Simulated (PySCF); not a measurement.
```
atom    x (Å)    y (Å)    z (Å)
  In   0.0585   0.1102  -0.4316
   S   0.0800   0.1095   2.5022
   H  -1.2271  -0.2174   2.5956
   H   0.4717  -1.1785   2.6098
   C   2.2280   0.0804  -0.6374
   H   2.5103   0.2196  -1.6932
   H   2.6497  -0.8789  -0.3008
   H   2.6936   0.8931  -0.0593
   C  -1.0400   1.9863  -0.5941
   H  -1.0598   2.3217  -1.6432
   H  -0.5549   2.7768  -0.0012
   H  -2.0815   1.8771  -0.2557
   C  -1.0417  -1.7775  -0.4904
   H  -2.0157  -1.6911   0.0165
   H  -0.4689  -2.5904  -0.0171
   H  -1.2366  -2.0751  -1.5334
```

Geometry: PBE0-D3(BJ)/def2-SVP; core potentials replace the inner electrons of In.

These are results of PBE0/def2-SVPD, SCF density, gas phase, scalar-relativistic core potentials on the heavy atoms in PySCF 2.14.0, not measurements.

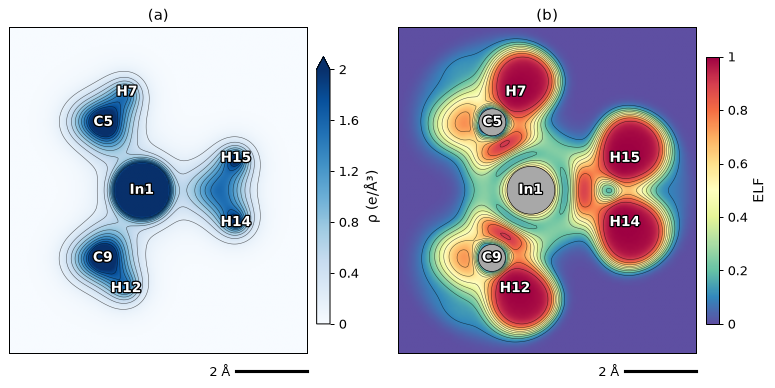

C$_{3}$H$_{11}$InS (SMILES [CH3][In]([CH3])([CH3])<-[SH2]). (a) electron density; (b) electron localisation function on the plane of atoms C5, In1 and C9. Grey discs cover the atomic cores in the ELF map.

What does the map show?

The plane passes through In, C and H nuclei.
C–In (2.18 Å): ρ is about 0.62 e/Å³ halfway; the ELF peaks at about 0.90 in the valence shell of C, 0.7 Å from its nucleus, and drops to about 0.15 between the two atoms.
C–H (1.10 Å): ρ at the midpoint is about 1.9 e/Å³; the ELF climbs to about 1 towards the hydrogen, as it does in any bond to H: an ordinary covalent bond to hydrogen.

Timing: the TDDFT PBE0/def2-SVPD run behind this (16 atoms in its input) took 5.9 min on one thread of Intel Xeon at 2.5 GHz, with a peak memory of 1 GiB. The host was shared with other jobs, which can slow a run.
